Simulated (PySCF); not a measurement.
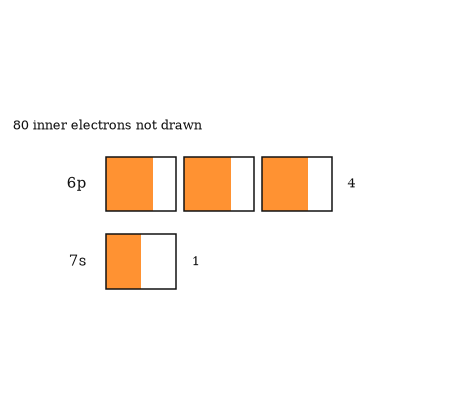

The outer shells of the nominal configuration: a box for each of the 2l + 1 orbitals, shaded by the share of the shell that is filled, with the electron count at the right.

Atomic calculation, with input and output: At

- system: At, configuration 1s2 2s2 2p6 3s2 3p6 3d10 4s2 4p6 4d10 4f14 5s2 5p6 5d10 6s2 6p4 7s1, multiplicity 4.
- method: unrestricted r2SCAN0, def2-TZVPPD with ECP60, scalar-relativistic core potential (PySCF)

Input:
```python
from pyscf import gto, scf, dft, mp, cc
import basis_set_exchange as bse
txt = bse.get_basis("def2-TZVPPD", elements=["At"], fmt="nwchem", header=False)
cut = txt.index("\nECP")
mol = gto.M(atom="At 0 0 0", charge=0, spin=3, symmetry="D2h",
            basis=gto.basis.parse(txt[:cut]),
            ecp={"At": gto.basis.parse_ecp(txt[cut:])})
mf = dft.UKS(mol, xc="HYB_MGGA_XC_R2SCAN0")
mf.irrep_nelec = {'Ag': (5, 4), 'B1g': (1, 1), 'B2g': (1, 1), 'B3g': (1, 1), 'B1u': (2, 1), 'B2u': (2, 2), 'B3u': (2, 1)}
mf.kernel()
```

The script is an equivalent of what the driver set up; the driver started from orbitals of its own, so the log can be shorter than this script's would be, and it computed the properties (radii, ⟨L²⟩, response) afterwards. It held the occupations shell by shell, which the script's counts by irreducible representation don't always enforce.

The run was one of a batch that the task file lists, launched with:
```bash
OMP_NUM_THREADS=1 python <driver script> TASK.json OUT
```

Log (extracts):
```
damping factor = 0
level_shift factor = 0
DIIS = <class 'pyscf.scf.diis.CDIIS'>
diis_start_cycle = 1
diis_space = 10
diis_damp = 0
SCF conv_tol = 1e-09
SCF conv_tol_grad = None
number electrons alpha = 14  beta = 11
XC functionals = HYB_MGGA_XC_R2SCAN0
    M. Bursch, H. Neugebauer, S. Ehlert, and S. Grimme.,  J. Chem. Phys. 156, 134105 (2022)
cycle= 1 E= -262.302756843945  delta_E= -0.00753  |g|= 0.0186  |ddm|= 0.619
cycle= 2 E= -262.303011114066  delta_E= -0.000254  |g|= 0.00826  |ddm|= 0.0558
cycle= 3 E= -262.303049358132  delta_E= -3.82e-05  |g|= 0.00245  |ddm|= 0.0409
cycle= 4 E= -262.303060128421  delta_E= -1.08e-05  |g|= 0.00059  |ddm|= 0.0176
cycle= 5 E= -262.303062940442  delta_E= -2.81e-06  |g|= 0.000249  |ddm|= 0.0105
cycle= 6 E= -262.303063572971  delta_E= -6.33e-07  |g|= 3.37e-05  |ddm|= 0.00664
cycle= 7 E= -262.30306358022  delta_E= -7.25e-09  |g|= 4.43e-06  |ddm|= 0.000691
cycle= 8 E= -262.303063580263  delta_E= -4.29e-11  |g|= 6.5e-07  |ddm|= 5.46e-05
converged SCF energy = -262.303063580263  <S^2> = 3.7547825  2S+1 = 4.0023906
```

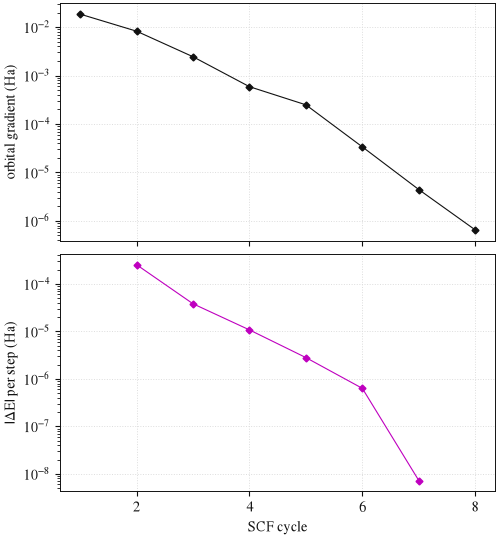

Convergence: orbital gradient and change of the energy from step to step (the smallest changes aren't drawn) against the SCF cycle. The residual falls at every step. It goes from 0.019 to 6.5×10⁻⁷ in 8 steps.

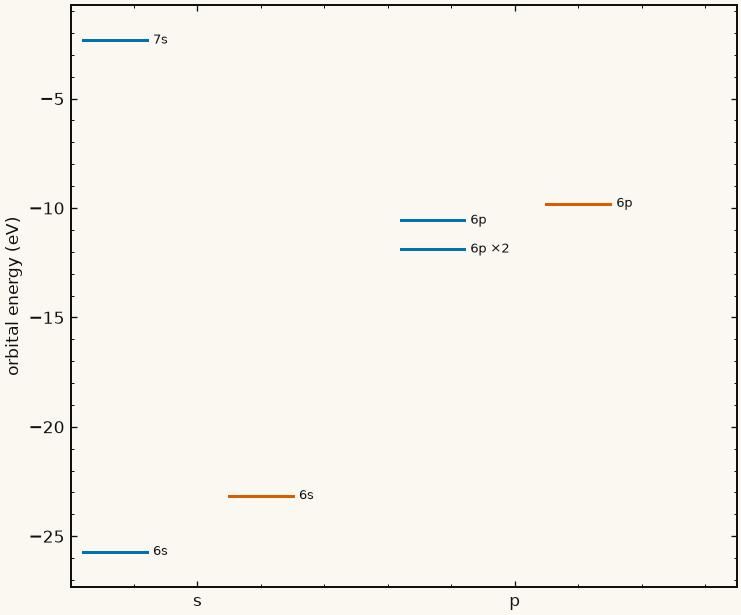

Orbital energies of the mean field, from the top down to −25.7 eV, by angular momentum, α spin at the left of each column and β at the right; ×n counts the orbitals under one label. Empty levels that the record names by l alone aren't drawn. The highest filled orbital is 7s α at −2.34 eV, the lowest empty one p β at −6.94 eV.

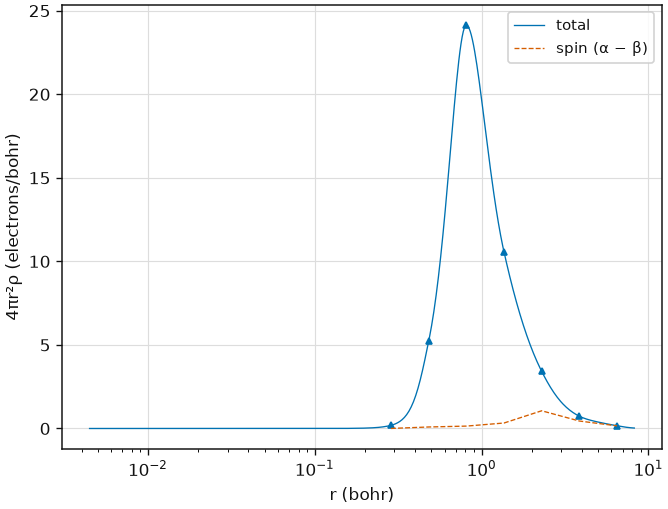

Spherically averaged radial density 4πr²ρ of the mean field (valence electrons alone, under a core potential) and its spin part; markers are the stored points, which are sparse, and the line is a monotone interpolation between them. The largest stored value is 24.1 electrons/bohr at r = 0.81 bohr. Root-mean-square radii of the shells: 5s 0.848, 5p 0.959, 5d 1.20, 6s 2.06, 6p 2.69, 7s 5.30 bohr.

Key numbers:

- outcome: converged
- total energy (valence electrons, under a core potential): −262.303064 hartree
- ⟨S²⟩: 3.755
- ⟨L²⟩: 2.08
- SCF iterations: 8
- hardware: 1 thread of Arm Neoverse V2, 23 GiB of memory available, shared host
- wall time: 3.3 s

Remarks:

This is not the ground configuration of the species.
